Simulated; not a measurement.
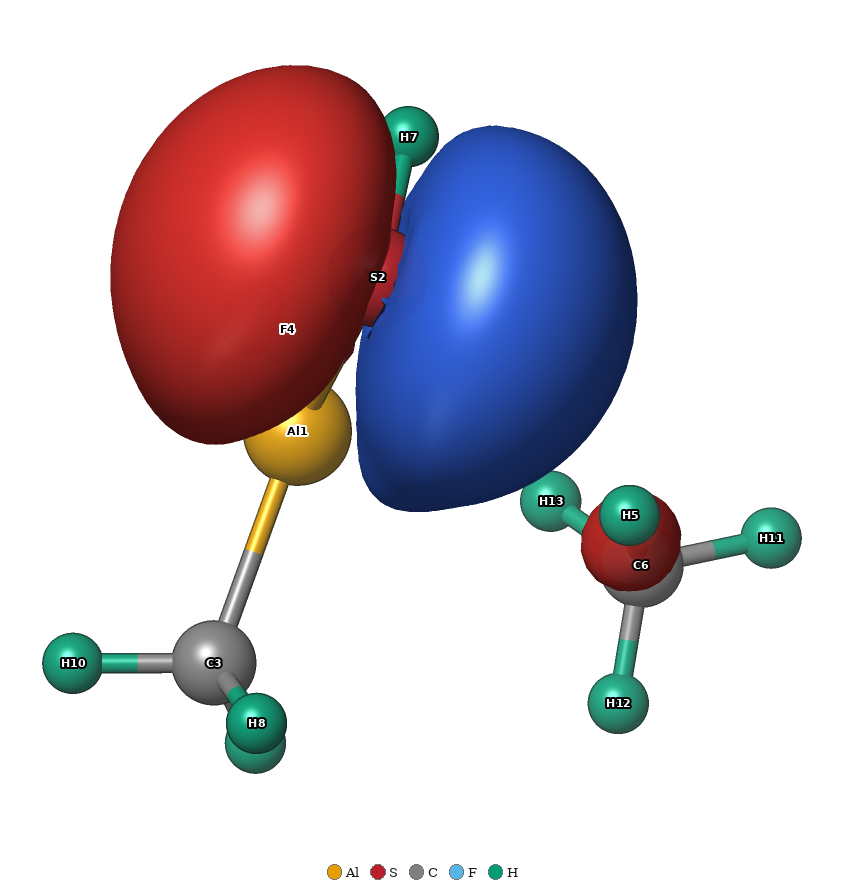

CH4AlFS···CH4. The HOMO at ±0.08 Å⁻³ᐟ² (red and blue are the two phases), seen at a tilt.

Method: UKS B3LYP-D4/def2-SVP.

```json
{"atom": "Al", "x (Å)": "1.1520", "y (Å)": "-0.2433", "z (Å)": "0.0687"}
{"atom": "S", "x (Å)": "1.8817", "y (Å)": "-0.0845", "z (Å)": "-1.9914"}
{"atom": "C", "x (Å)": "0.2114", "y (Å)": "-1.7993", "z (Å)": "0.7367"}
{"atom": "F", "x (Å)": "1.6275", "y (Å)": "0.9842", "z (Å)": "1.1078"}
{"atom": "H", "x (Å)": "-1.0021", "y (Å)": "0.8899", "z (Å)": "-1.0699"}
{"atom": "C", "x (Å)": "-1.4838", "y (Å)": "1.2707", "z (Å)": "-0.1540"}
{"atom": "H", "x (Å)": "2.4730", "y (Å)": "1.1162", "z (Å)": "-1.7819"}
{"atom": "H", "x (Å)": "-0.2458", "y (Å)": "-2.3878", "z (Å)": "-0.0758"}
{"atom": "H", "x (Å)": "-0.5802", "y (Å)": "-1.5180", "z (Å)": "1.4504"}
{"atom": "H", "x (Å)": "0.9129", "y (Å)": "-2.4629", "z (Å)": "1.2727"}
{"atom": "H", "x (Å)": "-2.0165", "y (Å)": "2.1979", "z (Å)": "-0.4111"}
{"atom": "H", "x (Å)": "-2.1943", "y (Å)": "0.5265", "z (Å)": "0.2308"}
{"atom": "H", "x (Å)": "-0.7357", "y (Å)": "1.5104", "z (Å)": "0.6171"}
```

### Where does this orbital lie, and at what energy?

By Hirshfeld shares it lies mainly on S2 (about 85 %); largely a lone pair of S2. Its energy is −7.25 eV.

The B3LYP-D4/def2-SVP relaxation behind this (13 atoms in its input) took 55 s (wall time) on 4 threads of Arm Neoverse N1, with a peak memory of 0.41 GiB. Command: `dft run input.yaml --threads 4 --pin off --max-ram 5120MiB --backend cpu --events-out ev --progress --plain --runs-dir out`. The host was shared, so the time is rough. The program was a development build.
